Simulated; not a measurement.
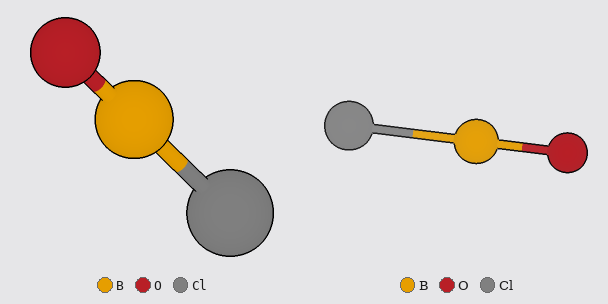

Both panels show the same species.

Computed geometry: PBE0-D4/def2-TZVP optimisation.

Question: Give the formula.

Answer: BClO, 3 atoms: 1 boron, 1 chlorine and 1 oxygen.

Question: Count the bonded pairs by element.

Answer: 1 B–O, 1 B–Cl. Sticks follow a distance rule.

More results for the same structure follow; atom numbers are the same in all pictures, views and colours differ.

## Shape

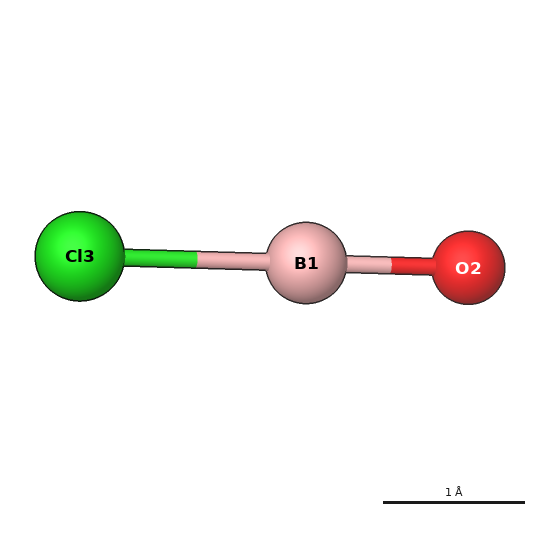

The atoms are numbered.

Give the bond lengths.

```
  bond  length (Å)
 B1–O2       1.204
B1–Cl3       1.680
```

## Electronic properties

Level of theory: RKS PBE0-D4/def2-TZVPP.

Computed properties:

- HOMO energy (Kohn–Sham orbital): −9.95 eV
- LUMO energy (Kohn–Sham orbital): −0.11 eV
- HOMO–LUMO gap: 9.84 eV

## Vibrations

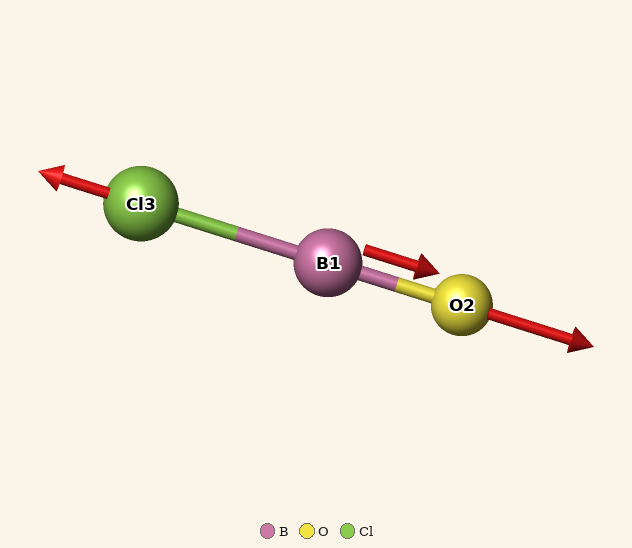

The arrows show one normal mode. Harmonic vibrations computed with RKS PBE0-D4/def2-TZVP at a stationary point of the same level.

Question: What kind of motion is it?

Answer: Mostly B–Cl stretching.

Question: Estimate its harmonic wavenumber.

Answer: 699 cm⁻¹; it is mode 3 of 4 counted from the lowest.

## Charges

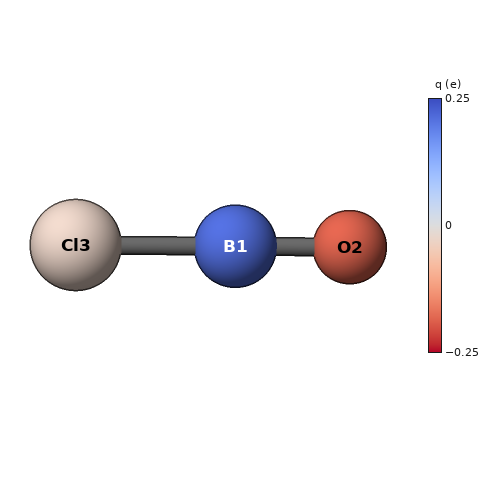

Atoms are coloured by their Mulliken charges. Properties computed with RKS PBE0-D4/def2-TZVP.

List the Mulliken charges.

| atom | value (e) |
| --- | --- |
| B1 | 0.21 |
| O2 | −0.18 |
| Cl3 | −0.03 |

Mulliken values depend strongly on the basis set and can even reverse the polarity of a bond.

Wall-clock times with 3 atoms in the input: PBE0-D4/def2-TZVPP, 0.91 s; PBE0-D4/def2-TZVP relaxation, 8 s; PBE0-D4/def2-TZVP vibrational analysis, 16 s. They ran on 4 threads of AMD EPYC. Launch command: `dft run in.yaml --threads 4 --pin off --events-out ev --progress --plain --max-ram 9574MiB`. This isn't a like-for-like benchmark. The hosts were shared, and the program was a development build.
